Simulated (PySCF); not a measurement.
## Run report: CH₂F₃N, spin–spin coupling calculation

CH₂F₃N, SMILES NC(F)(F)F, computed with B3LYP/pcJ-1 indirect spin-spin coupling, non-relativistic, gas phase (PySCF 2.14.0).

The geometry comes from this level: GFN2-xTB. Figures and captions count atoms from 1; the log counts them from 0 in places.

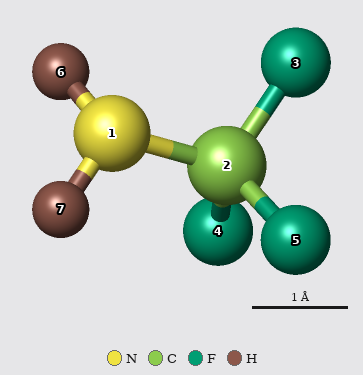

Fig. 1: The structure (ball-and-stick view, seen at a tilt; atoms are numbered from 1 in the order of the input). Bond lengths as drawn: C–F 1.33 to 1.37 Å, C–N 1.38 Å and H–N 1.01 Å.

Input:
```
{"job": {"xc": "B3LYP", "basis": "pcJ-1", "kind": "j"}, "charge": 0, "multiplicity": 1}
N      0.828651     0.095175    -0.358072
C     -0.494872    -0.023439     0.020753
F     -1.181134     1.090587    -0.242978
F     -0.699831    -0.261164     1.354249
F     -1.095400    -1.035562    -0.608904
H      1.289753     0.896513     0.047062
H      1.356167    -0.757206    -0.239186
```

The first line tells a small driver script what to run in PySCF; the rest is the geometry in Å.

Hardware: 1 CPU thread, shared host.

Launched with:
```bash
OMP_NUM_THREADS=1 python <driver script> task.json out
```

What the program printed:
```
coarse grid: 6648 points
cycle   1  E = -393.4190511609  dE =  7.899e-01  |g| = 9.714e-01  |ddm| = 2.117e+00
cycle   2  E = -393.2444669830  dE =  1.746e-01  |g| = 1.502e+00  |ddm| = 1.050e+00
cycle   3  E = -393.5689929007  dE = -3.245e-01  |g| = 6.819e-02  |ddm| = 6.308e-01
cycle   4  E = -393.5693556858  dE = -3.628e-04  |g| = 5.235e-02  |ddm| = 6.295e-02
cycle   5  E = -393.5698403880  dE = -4.847e-04  |g| = 5.537e-03  |ddm| = 2.849e-02
cycle   6  E = -393.5698453321  dE = -4.944e-06  |g| = 1.811e-03  |ddm| = 3.895e-03
final grid: 67760 points
cycle   7  E = -393.6125344008  dE = -1.342e-04  |g| = 8.137e-03  |ddm| = 1.196e-02
cycle   8  E = -393.6125217826  dE =  1.262e-05  |g| = 1.226e-02  |ddm| = 9.492e-03
cycle   9  E = -393.6125439297  dE = -2.215e-05  |g| = 4.330e-04  |ddm| = 5.746e-03
cycle  10  E = -393.6125439401  dE = -1.039e-08  |g| = 3.346e-04  |ddm| = 3.717e-04
cycle  11  E = -393.6125439565  dE = -1.645e-08  |g| = 5.918e-05  |ddm| = 1.788e-04
cycle  12  E = -393.6125439570  dE = -5.133e-10  |g| = 1.095e-05  |ddm| = 3.459e-05
```

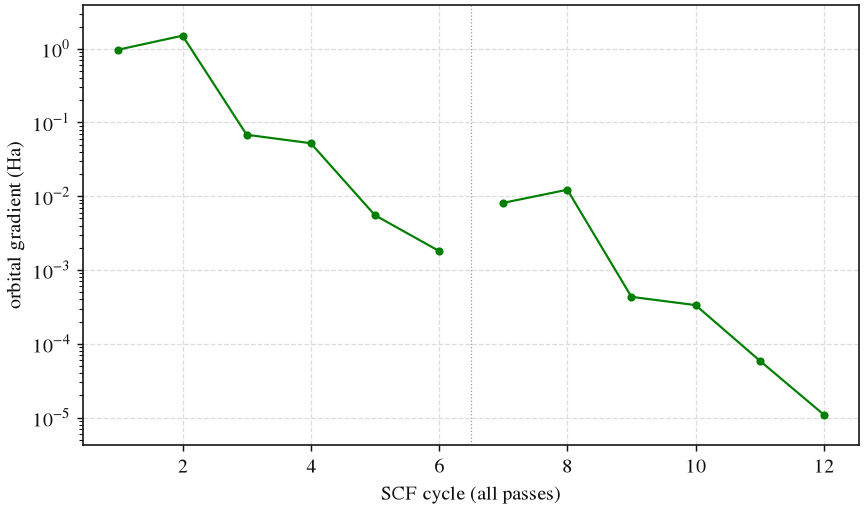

Fig. 2: Convergence of the self-consistent field: orbital gradient against the SCF cycle. The dotted line marks the change from a coarse to the final integration grid. The first 6 cycles use a coarse grid, the final grid takes over at cycle 7, and the field converges after 12 cycles in all.

```
converged SCF energy = -393.6125439570

Indirect spin-spin couplings (Hz)
  i      j    bonds     total        FC       PSO       DSO        SD
  0 N    1 C    1    -20.682   -22.529     2.256    -0.163    -0.245
  0 N    2 F    2    -30.563   -34.263     3.897     0.032    -0.229
  0 N    3 F    2      5.180     3.880     3.510     0.066    -2.275
  0 N    4 F    2    -30.491   -34.197     3.903     0.032    -0.230
  0 N    5 H    1    -81.435   -78.330    -2.550    -0.364    -0.191
  0 N    6 H    1    -81.437   -78.332    -2.550    -0.364    -0.191
  1 C    2 F    1   -320.655  -293.862   -36.590     1.434     8.363
  1 C    3 F    1   -340.771  -320.092   -31.896     1.425     9.792
  1 C    4 F    1   -320.663  -293.875   -36.586     1.434     8.364
  1 C    5 H    2     -1.072    -0.527    -0.489    -0.037    -0.019
  1 C    6 H    2     -1.068    -0.524    -0.488    -0.037    -0.019
  2 F    3 F    2     31.835    72.810   -83.946    -0.379    43.351
  2 F    4 F    2     67.406    43.308   -17.969    -0.528    42.594
  2 F    5 H    3     -3.093    -2.557     0.259    -0.240    -0.555
  2 F    6 H    3     32.044    33.727     1.421    -3.016    -0.088
  3 F    4 F    2     32.074    72.907   -83.815    -0.379    43.360
  3 F    5 H    3     -3.751    -4.635     1.675    -0.654    -0.137
  3 F    6 H    3     -3.775    -4.659     1.676    -0.657    -0.134
  4 F    5 H    3     32.045    33.730     1.419    -3.016    -0.088
  4 F    6 H    3     -3.070    -2.528     0.251    -0.238    -0.556
  5 H    6 H    2     -5.560    -6.431     5.446    -4.754     0.179
```

Results in brief:

```json
{"quantity": "outcome", "value": "converged"}
{"quantity": "total energy", "value": "−393.612544 hartree"}
{"quantity": "HOMO", "value": "−8.54 eV"}
{"quantity": "LUMO", "value": "0.79 eV"}
{"quantity": "dipole moment", "value": "2.78 D"}
{"quantity": "wall time", "value": "10 s"}
{"quantity": "peak memory", "value": "0.64 GiB"}
```

Hardware: one thread of Arm Neoverse V2. The machine was shared with other jobs.
